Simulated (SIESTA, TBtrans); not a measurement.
# 13 atomic layers of ZnSe(001), Se-terminated, between Ag(100) leads (relaxed at zero bias, lead layers held): electron transport

Aim: how much does the transmission of 13 atomic layers of ZnSe(001), Se-terminated, between Ag(100) leads (relaxed at zero bias, lead layers held) hang on the level of theory, and what does each level cost? The current runs along the third cell vector; the first and last atoms are layers of the leads.

Method: PBE, numerical atomic orbitals (DZP), PseudoDojo norm-conserving files converted to PSML; other levels are named step by step, in the first sound run; inputs show where later runs differ, in SIESTA 5.4.2 and TBtrans 5.4.2.

## 1. The structure

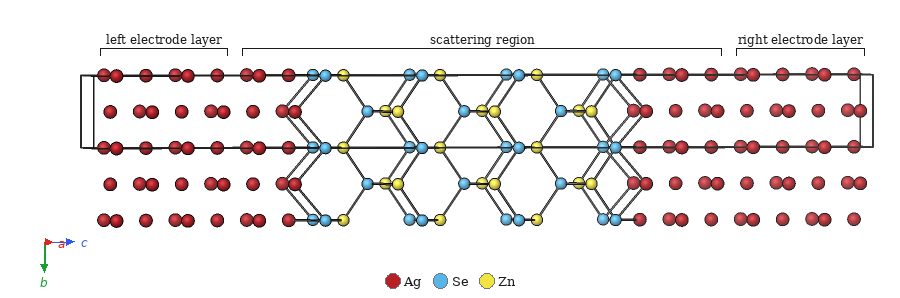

The cell as given, from the side, with the c axis across the page (silver red, selenium blue, zinc yellow). 1×2×1 cells are drawn. Some periodic images of atoms are drawn too.

The cell holds 39 atoms: 26 Ag, 7 Se and 6 Zn. Cell: a = 4.150 Å, b = 4.150 Å, c = 45.320 Å, α = 90.0°, β = 90.0°, γ = 90.0°. Regions: left electrode layer, 8 atoms (8 Ag); scattering region, 23 atoms (10 Ag, 7 Se and 6 Zn); right electrode layer, 8 atoms (8 Ag). The structure's axis is c.

## 2. Relaxing the channel

Contact distances set the coupling to the leads, so they are relaxed before any transport step; the lead layers are held so that they stay copies of the electrode cell.

File RELAX.fdf:

```
SystemLabel RELAX
NumberOfAtoms 39
NumberOfSpecies 3
%block ChemicalSpeciesLabel
  1 47 Ag
  2 34 Se
  3 30 Zn
%endblock ChemicalSpeciesLabel
LatticeConstant 1.0 Ang
%block LatticeVectors
  4.150000 0.000000 0.000000
  0.000000 4.150000 0.000000
  0.000000 0.000000 45.319849
%endblock LatticeVectors
AtomicCoordinatesFormat Ang
%block AtomicCoordinatesAndAtomicSpecies
  0.000000 0.000000 1.037500 1
  2.075000 2.075000 1.037500 1
  2.075000 0.000000 3.112500 1
  0.000000 2.075000 3.112500 1
  0.000000 0.000000 5.187500 1
  2.075000 2.075000 5.187500 1
  2.075000 0.000000 7.262500 1
  0.000000 2.075000 7.262500 1
  0.000000 0.000000 9.337500 1
  2.075000 2.075000 9.337500 1
  2.075000 0.000000 11.412500 1
  0.000000 2.075000 11.412500 1
  0.000000 0.000000 13.186556 2
  2.075000 0.000000 14.592534 3
  2.075000 2.075000 15.998512 2
  0.000000 2.075000 17.404490 3
  0.000000 0.000000 18.810468 2
  2.075000 0.000000 20.216447 3
  2.075000 2.075000 21.622425 2
  0.000000 2.075000 23.028403 3
  0.000000 0.000000 24.434381 2
  2.075000 0.000000 25.840359 3
  2.075000 2.075000 27.246337 2
  0.000000 2.075000 28.652315 3
  0.000000 0.000000 30.058293 2
  2.075000 0.000000 31.832349 1
  0.000000 2.075000 31.832349 1
  0.000000 0.000000 33.907349 1
  2.075000 2.075000 33.907349 1
  2.075000 0.000000 35.982349 1
  0.000000 2.075000 35.982349 1
  0.000000 0.000000 38.057349 1
  2.075000 2.075000 38.057349 1
  2.075000 0.000000 40.132349 1
  0.000000 2.075000 40.132349 1
  0.000000 0.000000 42.207349 1
  2.075000 2.075000 42.207349 1
  2.075000 0.000000 44.282349 1
  0.000000 2.075000 44.282349 1
%endblock AtomicCoordinatesAndAtomicSpecies
XC.Functional GGA
XC.Authors PBE
PAO.BasisSize DZP
PAO.EnergyShift 0.01 Ry
PAO.SplitNorm 0.15
Mesh.Cutoff 200 Ry
ElectronicTemperature 1200 K
Spin non-polarized
MaxSCFIterations 100
SCF.MustConverge false
SCF.DM.Tolerance 0.001
SCF.H.Tolerance 0.01 eV
SCF.Mixer.Method Pulay
SCF.Mixer.Weight 0.1
SCF.Mixer.History 8
WriteMullikenPop 1
%block kgrid.MonkhorstPack
  3 0 0 0.0
  0 3 0 0.0
  0 0 1 0.0
%endblock kgrid.MonkhorstPack
MD.TypeOfRun Broyden
MD.Steps 14
MD.MaxForceTol 0.1 eV/Ang
MD.MaxDispl 0.15 Ang
Geometry.Must.Converge false
WriteForces true
WriteMDXmol true
%block Geometry.Constraints
  atom [1 -- 8]
  atom [32 -- 39]
%endblock Geometry.Constraints
```

Command:

```console
$ OMP_NUM_THREADS=1 mpirun -n 4 siesta RELAX.fdf > relax.out
```

Log:

```text
[set-up: chosen lines alone; mixer, timer, moment and ruler lines and repeats of a warning are left out throughout]
                           *  WELCOME TO SIESTA  *
reinit: Reading from file RELAX.fdf
reinit: System Label: RELAX
Semicore shell(s) with  8 electrons included in the valence for Ag
Semicore shell(s) with 10 electrons included in the valence for Se
Semicore shell(s) with  8 electrons included in the valence for Zn
%block PAO.Basis                 # Define Basis set
# WARNING: This information might be incomplete!
Ag                    5                    # Species label, number of l-shells
 n=4   0   1                         # n, l, Nzeta
   2.481
   1.000
 n=5   0   2                         # n, l, Nzeta
   6.899      5.057
   1.000      1.000
 n=4   1   1                         # n, l, Nzeta
   2.799
   1.000
 n=5   1   1                         # n, l, Nzeta
   6.899
   1.000
 n=4   2   2                         # n, l, Nzeta
   4.369      2.859
   1.000      1.000
Se                    4                    # Species label, number of l-shells
 n=4   0   2                         # n, l, Nzeta
   4.566      3.195
   1.000      1.000
 n=4   1   2                         # n, l, Nzeta
   5.831      4.139
   1.000      1.000
 n=3   2   1                         # n, l, Nzeta
   2.360
   1.000
 n=4   2   1                         # n, l, Nzeta
   5.831
   1.000
Zn                    5                    # Species label, number of l-shells
 n=3   0   1                         # n, l, Nzeta
   2.063
   1.000
 n=4   0   2                         # n, l, Nzeta
   5.524      3.917
   1.000      1.000
 n=3   1   1                         # n, l, Nzeta
   2.281
   1.000
 n=4   1   1                         # n, l, Nzeta
   5.524
   1.000
 n=3   2   2                         # n, l, Nzeta
   3.525      2.132
   1.000      1.000
%endblock PAO.Basis
siesta: System type = bulk
initatomlists: Number of atoms, orbitals, and projectors:     39   734   702
redata: Spin configuration                          = none
redata: Mesh Cutoff                                 =   200.0000 Ry
redata: Max. number of SCF Iter                     =      100
Total number of electrons:   726.000000
siesta: k-grid: Number of k-points = 5
  [ 1 -- 8 ]
  [ 32 -- 39 ]
                        Begin Broyden opt. move =      0
Attempting to read DM from file... Failed...
InitMesh: MESH = 36 x 36 x 400 = 518400
InitMesh: Mesh cutoff (required, used) =   200.000   207.975 Ry
[...]
iscf     Eharris(eV)        E_KS(eV)     FreeEng(eV)     dDmax    Ef(eV) dHmax(eV)
   scf:    1  -166088.051216  -166596.495791  -166597.487515  1.520618 -0.141869 61.894857
   scf:    2  -163168.230887  -165580.787465  -165581.188283  2.502694 -0.291251253.089756
   scf:    3  -166630.169374  -166736.261542  -166736.732497  2.610788 -0.736890 28.385968
   scf:    4  -166545.227623  -166719.955530  -166720.385449  0.166024 -0.955931 71.508498
   scf:    5  -166843.904043  -166832.617753  -166833.087413  0.421065 -1.570868 10.412280
   scf:    6  -166852.267827  -166846.193959  -166846.649451  0.198216 -1.911320 11.925571
   scf:    7  -166845.046042  -166846.666764  -166847.122460  0.018156 -1.931162 11.446295
   scf:    8  -166849.934156  -166848.731577  -166849.189404  0.047521 -2.012140  5.885316
   scf:    9  -166849.905076  -166849.656730  -166850.114464  0.049926 -2.124513  2.200461
   scf:   10  -166849.658437  -166849.694059  -166850.158720  0.033223 -2.117626  1.439322
   scf:   11  -166849.693004  -166849.723351  -166850.187379  0.020985 -2.148162  1.040516
   scf:   12  -166849.725527  -166849.742343  -166850.207450  0.006841 -2.160573  0.544442
[... 49 or more further cycles, with the geometry moves between them ...]
   scf:    1  -166848.493234  -166849.431538  -166849.892068  0.019609 -2.290177  5.178158
   scf:    2  -131308.425340  -155017.565704  -155018.646162  3.421161 -0.746404873.236757
   scf:    3  -166989.460982  -166849.682504  -166850.152455  3.423117 -2.291934  2.343971
   scf:    4  -166849.364910  -166849.736184  -166850.202898  0.005747 -2.284026  2.714194
   scf:    5  -166849.838987  -166849.829569  -166850.296266  0.001856 -2.282216  1.933989
   scf:    6  -166849.863328  -166849.849976  -166850.316229  0.001503 -2.280118  1.416866
   scf:    7  -166849.874704  -166849.863402  -166850.329753  0.001431 -2.274257  1.155749
   scf:    8  -166849.890800  -166849.879183  -166850.345777  0.002932 -2.262133  0.671857
   scf:    9  -166849.888249  -166849.884384  -166850.351004  0.002167 -2.253907  0.412348
   scf:   10  -166849.887887  -166849.886476  -166850.353212  0.001195 -2.249386  0.210626
   scf:   11  -166849.887180  -166849.887172  -166850.353999  0.001389 -2.244182  0.015707
   scf:   12  -166849.887146  -166849.887163  -166850.354008  0.000137 -2.244071  0.009228
SCF Convergence by DM+H criterion
max |DM_out - DM_in|         :     0.0001374702
max |H_out - H_in|      (eV) :     0.0092280236
SCF cycle converged after 12 iterations
[...]
siesta: E_KS(eV) =          -166849.8872
[...]
Max    0.097145    constrained
[...]
outcoor: Relaxed atomic coordinates (Ang):
[...]
siesta: Final energy (eV):
siesta:  Band Struct. =  -24762.538681
siesta:       Kinetic =   67617.420172
siesta:       Hartree =  122336.134430
siesta:         Edftu =       0.000000
siesta:       Eso     =       0.000000
siesta:    Ext. field =       0.000000
siesta:         Exch. =  -23346.870381
siesta:         Corr. =   -1324.813406
siesta:     Bulk bias =       0.000000
siesta:   Exch.-corr. =  -24671.683787
siesta:  Ion-electron = -315954.611928
siesta:       Ion-ion =  -16177.146049
siesta:       Ekinion =       0.000000
siesta: D3 dispersion =       0.000000
siesta:         Total = -166849.887163
siesta:         Fermi =      -2.244071
[...]
WARNING: BASIS_ENTHALPY and BASIS_HARRIS_ENTHALPY files are deprecated. They will be removed in future releases.
[...]
Job completed
Job completed
```

It took 7.3 min on 4 MPI ranks of Intel Xeon Platinum 8259CL at 2.50GHz (Skylake/Cascade Lake), shared host; peak memory 1.1 GiB.

The steps of the relaxation:

```
step  energy less that of the first step (eV)
   1                                   0.0000
   2                                  -0.0295
   3                                  -0.0998
   4                                  -0.1208
```

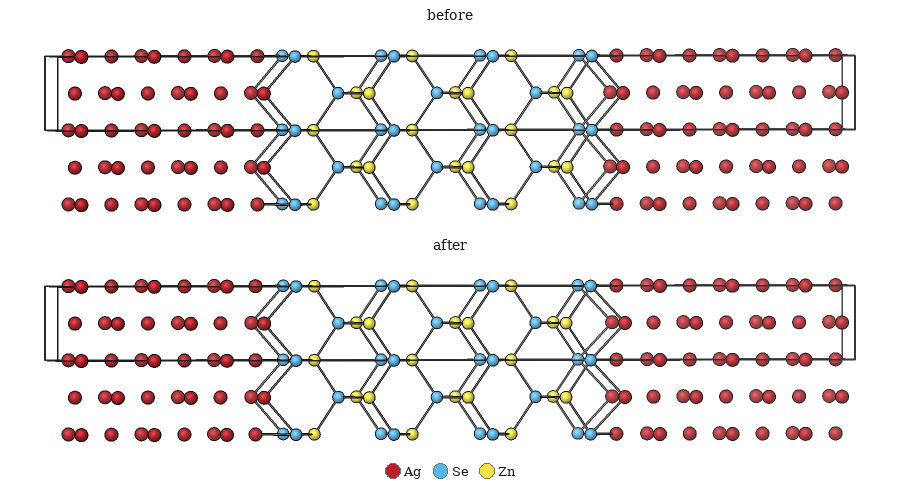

Before and after, at one scale.

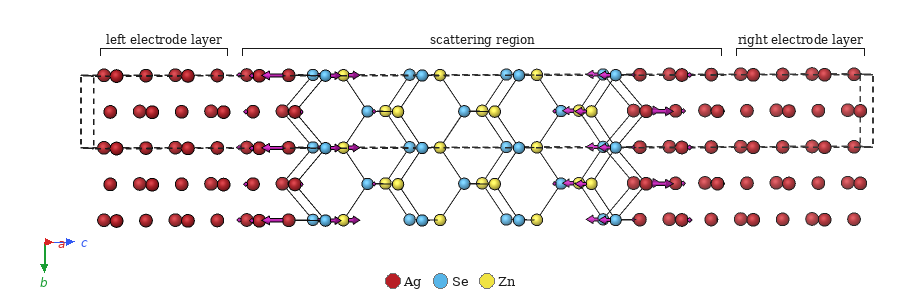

Displacements in the relaxation, exaggerated; the longest in the cell stands for 0.11 Å. 1×2×1 cells are drawn. Some periodic images of atoms are drawn too.

The atoms that moved most (Å):

```
atom     dx     dy      dz  length
Ag27  0.000  0.000   0.109   0.109
Ag11  0.000  0.000  -0.109   0.109
Se25  0.000  0.000  -0.062   0.062
Zn14  0.000  0.000   0.060   0.060
Zn24  0.000  0.000  -0.059   0.059
Se13  0.000  0.000   0.056   0.056
Ag28  0.000  0.000   0.026   0.026
Ag29  0.000  0.000   0.024   0.024
```

Final coordinates:

```xyz
39
Lattice="4.1500 0.0000 0.0000 0.0000 4.1500 0.0000 0.0000 0.0000 45.3198" Properties=species:S:1:pos:R:3 pbc="T T T"
Ag    0.0000    0.0000    1.0375
Ag    2.0750    2.0750    1.0375
Ag    2.0750    0.0000    3.1125
Ag    0.0000    2.0750    3.1125
Ag    0.0000    0.0000    5.1875
Ag    2.0750    2.0750    5.1875
Ag    2.0750    0.0000    7.2625
Ag    0.0000    2.0750    7.2625
Ag    0.0000    0.0000    9.3138
Ag    2.0750    2.0750    9.3164
Ag    2.0750    0.0000   11.3038
Ag    0.0000    2.0750   11.4282
Se    0.0000    0.0000   13.2423
Zn    2.0750    0.0000   14.6523
Se    2.0750    2.0750   16.0185
Zn    0.0000    2.0750   17.4077
Se    0.0000    0.0000   18.8099
Zn    2.0750    0.0000   20.2167
Se    2.0750    2.0750   21.6214
Zn    0.0000    2.0750   23.0282
Se    0.0000    0.0000   24.4336
Zn    2.0750    0.0000   25.8356
Se    2.0750    2.0750   27.2272
Zn    0.0000    2.0750   28.5931
Se    0.0000    0.0000   29.9959
Ag    2.0750    0.0000   31.8172
Ag    0.0000    2.0750   31.9418
Ag    0.0000    0.0000   33.9337
Ag    2.0750    2.0750   33.9318
Ag    2.0750    0.0000   35.9904
Ag    0.0000    2.0750   35.9925
Ag    0.0000    0.0000   38.0573
Ag    2.0750    2.0750   38.0573
Ag    2.0750    0.0000   40.1323
Ag    0.0000    2.0750   40.1323
Ag    0.0000    0.0000   42.2073
Ag    2.0750    2.0750   42.2073
Ag    2.0750    0.0000   44.2823
Ag    0.0000    2.0750   44.2823
```

This step gave:

```yaml
free_energy: -166850.3540 eV
fermi_energy: -2.244 eV
orbitals: 734
largest_force_component_on_a_free_atom: 0.09714 eV/Å
geometry_steps: 5
```

The path lists 4 of the run's 5 geometries; the energy of the last one is missing from the table. From the first geometry to the last the energy changes by -0.131 eV.

## 3. Bulk run of the lead

This step: PBE, numerical atomic orbitals (DZP), PseudoDojo norm-conserving files converted to PSML; periodic bulk run (SIESTA 5.4.2).

System of this step: principal layer of the lead. The cell holds 8 atoms: 8 Ag. Its edges and angles: a = 4.150 Å, b = 4.150 Å, c = 8.300 Å, α = 90.0°, β = 90.0°, γ = 90.0°. The structure's axis is c.

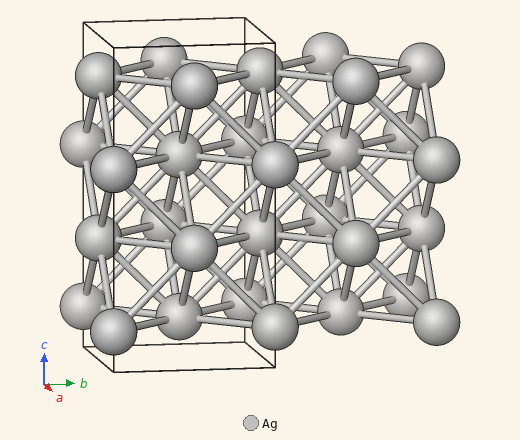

The cell of this step (silver light grey). 1×2×1 cells are drawn. Some periodic images of atoms are drawn too.

The half-infinite leads enter through self-energies, which come from the Hamiltonian of one bulk principal layer. This run also gives the lead's Fermi level, to which the junction is matched.

File ELEC.fdf:

```
SystemLabel ELEC
NumberOfAtoms 8
NumberOfSpecies 3
%block ChemicalSpeciesLabel
  1 47 Ag
  2 34 Se
  3 30 Zn
%endblock ChemicalSpeciesLabel
LatticeConstant 1.0 Ang
%block LatticeVectors
  4.150000 0.000000 0.000000
  0.000000 4.150000 0.000000
  0.000000 0.000000 8.300000
%endblock LatticeVectors
AtomicCoordinatesFormat Ang
%block AtomicCoordinatesAndAtomicSpecies
  0.000000 0.000000 1.037500 1
  2.075000 2.075000 1.037500 1
  2.075000 0.000000 3.112500 1
  0.000000 2.075000 3.112500 1
  0.000000 0.000000 5.187500 1
  2.075000 2.075000 5.187500 1
  2.075000 0.000000 7.262500 1
  0.000000 2.075000 7.262500 1
%endblock AtomicCoordinatesAndAtomicSpecies
XC.Functional GGA
XC.Authors PBE
PAO.BasisSize DZP
PAO.EnergyShift 0.01 Ry
PAO.SplitNorm 0.15
Mesh.Cutoff 300 Ry
ElectronicTemperature 300 K
Spin non-polarized
MaxSCFIterations 200
SCF.MustConverge true
SCF.DM.Tolerance 0.0001
SCF.H.Tolerance 0.001 eV
SCF.Mixer.Method Pulay
SCF.Mixer.Weight 0.05
SCF.Mixer.History 10
WriteMullikenPop 1
%block kgrid.MonkhorstPack
  6 0 0 0.0
  0 6 0 0.0
  0 0 12 0.0
%endblock kgrid.MonkhorstPack
Diag.ParallelOverK true
TS.HS.Save true
TS.DE.Save true
```

Command:

```console
$ OMP_NUM_THREADS=1 mpirun -n 4 siesta ELEC.fdf > periodic.lead.out
```

Log:

```text
[set-up: chosen lines alone; mixer, timer, moment and ruler lines and repeats of a warning are left out throughout]
                           *  WELCOME TO SIESTA  *
reinit: Reading from file ELEC.fdf
reinit: System Label: ELEC
Semicore shell(s) with  8 electrons included in the valence for Ag
Semicore shell(s) with 10 electrons included in the valence for Se
Semicore shell(s) with  8 electrons included in the valence for Zn
%block PAO.Basis                 # Define Basis set
# WARNING: This information might be incomplete!
Ag                    5                    # Species label, number of l-shells
 n=4   0   1                         # n, l, Nzeta
   2.481
   1.000
 n=5   0   2                         # n, l, Nzeta
   6.899      5.057
   1.000      1.000
 n=4   1   1                         # n, l, Nzeta
   2.799
   1.000
 n=5   1   1                         # n, l, Nzeta
   6.899
   1.000
 n=4   2   2                         # n, l, Nzeta
   4.369      2.859
   1.000      1.000
Se                    4                    # Species label, number of l-shells
 n=4   0   2                         # n, l, Nzeta
   4.566      3.195
   1.000      1.000
 n=4   1   2                         # n, l, Nzeta
   5.831      4.139
   1.000      1.000
 n=3   2   1                         # n, l, Nzeta
   2.360
   1.000
 n=4   2   1                         # n, l, Nzeta
   5.831
   1.000
Zn                    5                    # Species label, number of l-shells
 n=3   0   1                         # n, l, Nzeta
   2.063
   1.000
 n=4   0   2                         # n, l, Nzeta
   5.524      3.917
   1.000      1.000
 n=3   1   1                         # n, l, Nzeta
   2.281
   1.000
 n=4   1   1                         # n, l, Nzeta
   5.524
   1.000
 n=3   2   2                         # n, l, Nzeta
   3.525      2.132
   1.000      1.000
%endblock PAO.Basis
siesta: System type = bulk
initatomlists: Number of atoms, orbitals, and projectors:      8   152   144
redata: Spin configuration                          = none
redata: Mesh Cutoff                                 =   300.0000 Ry
redata: Max. number of SCF Iter                     =      200
Total number of electrons:   152.000000
siesta: k-grid: Number of k-points = 240
Attempting to read DM from file... Failed...
InitMesh: MESH = 48 x 48 x 90 = 207360
InitMesh: Mesh cutoff (required, used) =   300.000   324.961 Ry
[...]
iscf     Eharris(eV)        E_KS(eV)     FreeEng(eV)     dDmax    Ef(eV) dHmax(eV)
   scf:    1   -33626.765967   -33702.367966   -33702.377704  1.337438 -0.231572 13.179161
   scf:    2   -33720.193649   -33711.501987   -33711.512047  0.179377 -0.526206 11.363731
   scf:    3   -33748.043763   -33737.054961   -33737.061456  0.850529 -1.933627  0.555335
   scf:    4   -33736.408121   -33736.864621   -33736.870431  0.087527 -2.103785  1.002022
   scf:    5   -33737.217442   -33737.090571   -33737.097038  0.108393 -2.141066  0.178286
   scf:    6   -33737.091819   -33737.094392   -33737.100809  0.011917 -2.100508  0.074583
   scf:    7   -33737.095801   -33737.095523   -33737.101974  0.007305 -2.106330  0.007786
mix: Pulay -- inversion failed, > SVD [rank/size] 3 / 6
   scf:    8   -33737.095525   -33737.095524   -33737.101975  0.000057 -2.106058  0.007202
   scf:    9   -33737.095533   -33737.095528   -33737.101979  0.000145 -2.106015  0.005878
   scf:   10   -33737.095534   -33737.095531   -33737.101982  0.000119 -2.105980  0.004802
   scf:   11   -33737.095536   -33737.095534   -33737.101984  0.000097 -2.105953  0.003923
   scf:   12   -33737.095537   -33737.095535   -33737.101985  0.000100 -2.105977  0.003268
   scf:   13   -33737.095541   -33737.095539   -33737.101987  0.000335 -2.105829  0.000022
   scf:   14   -33737.095539   -33737.095539   -33737.101987  0.000000 -2.105829  0.000021
SCF Convergence by DM+H criterion
max |DM_out - DM_in|         :     0.0000002941
max |H_out - H_in|      (eV) :     0.0000211428
SCF cycle converged after 14 iterations
[...]
siesta: E_KS(eV) =           -33737.0955
[...]
Max    0.000479    constrained
[...]
siesta: Final energy (eV):
siesta:  Band Struct. =   -4818.943454
siesta:       Kinetic =   11528.622797
siesta:       Hartree =    7948.866836
siesta:         Edftu =       0.000000
siesta:       Eso     =       0.000000
siesta:    Ext. field =       0.000000
siesta:         Exch. =   -4763.548441
siesta:         Corr. =    -275.729129
siesta:     Bulk bias =       0.000000
siesta:   Exch.-corr. =   -5039.277570
siesta:  Ion-electron =  -28027.602796
siesta:       Ion-ion =  -20147.704806
siesta:       Ekinion =       0.000000
siesta: D3 dispersion =       0.000000
siesta:         Total =  -33737.095539
siesta:         Fermi =      -2.105829
[...]
WARNING: BASIS_ENTHALPY and BASIS_HARRIS_ENTHALPY files are deprecated. They will be removed in future releases.
[...]
Mulliken Atomic Populations:
Atom #   charge [q] valence [e]  Species
     1    -0.000000   19.000000  Ag
     2     0.000000   19.000000  Ag
     3    -0.000000   19.000000  Ag
     4     0.000000   19.000000  Ag
     5    -0.000000   19.000000  Ag
     6     0.000000   19.000000  Ag
     7    -0.000000   19.000000  Ag
     8     0.000000   19.000000  Ag
--------------------
 Total     0.000000
[...]
Job completed
Job completed
```

Elapsed: 46 s, on 4 MPI ranks; peak memory 0.86 GiB.

Numbers from this step:

```
free energy                                    : -33737.1020 eV
Fermi energy                                   : -2.106 eV
orbitals                                       : 152
largest coupling past the next principal layer : 0 eV
```

SIESTA lists orbital radii in bohr. The longest on the lead's atoms, 6.90 bohr, is 3.65 Å, so two such orbitals overlap up to 7.30 Å; the nearest atoms of layers two apart are 10.58 Å apart. The projectors of the pseudopotentials let the Hamiltonian reach a little farther than the overlap.

A principal layer may touch only the next one. The stored Hamiltonian has no element past the next layer.

(Part 1 of 3 ends here.)

[Logs are printed without paths, hosts, clocks, repeated set-up lines and the standing remarks that a program may print on its own settings, such as how far it seeks lower states.]

[Hosts, paths, dates, database ids (printed as entryN), source tags and the programs' standing remarks are cut or masked in the printed files.]

[The hand estimate by Mott's formula is printed only where it lies within 25 % of the full integral.]
